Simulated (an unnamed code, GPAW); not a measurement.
# Polarising YN (001), 3 units with a field along the normal

The dipole of the cell at several fields, atoms fixed. What does the strongest field give, and what length does the slope stand for?

Set-up. GPAW 26.7.0, plane waves (500 eV), PAW setups, PBE, 8×8 mesh, a dipole layer in the vacuum; geometry relaxed without an applied field with the unnamed code. The cell's area is 11.64 Å², and e/ε0 = 180.95 V Å.

The runs, one held back:

| field (V/Å) | dipole (e Å) |
| --- | --- |
| −0.2 | −0.1026 |
| −0.1 | −0.0513 |
| −0.05 | −0.0256 |
| 0.05 | 0.0256 |
| 0.1 | 0.0513 |
| 0.2 | 0.1026 |
| 0.3 | ? |

**Question.** What is the dipole at 0.3 V/Å?

A: A line through the 6 points has the slope α = 0.513 e Å per V/Å and the intercept p₀ = 0.0000 e Å (r.m.s. residual 2.8e−05). At 0.3 V/Å it gives p = 0.0000 + 0.513 × 0.3 = 0.1539 e Å; the run gives 0.1541 e Å, so the response stays linear to 0.2 % of the induced part. Dividing by ε0 and the area: α/(ε0 A) = 0.513 × 180.95 / 11.64 = 7.97 Å, against 4.83 Å between the outer nuclei.

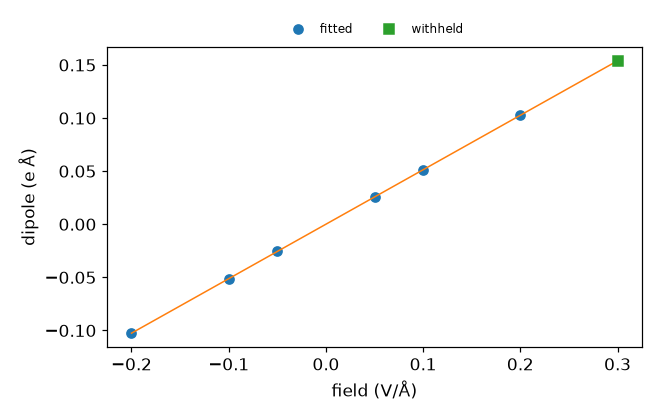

The line and the withheld run.

Caveats: This is the electronic response alone; ions that move would add to it in polar layers. No run was spin-polarised, so magnetic states weren't tested.

Wall times in the study that this comes from, which may hold more runs than are used here (PBE, YN, 6 atoms), on shared hosts:

| program | run | k-mesh | cutoff | hardware | runs | wall time |
| --- | --- | --- | --- | --- | --- | --- |
| unnamed code | cell relaxation | 8×8×1 | 420 eV | 4 threads of Intel Xeon 6975P-C (Granite Rapids) | 1 | 12 s |
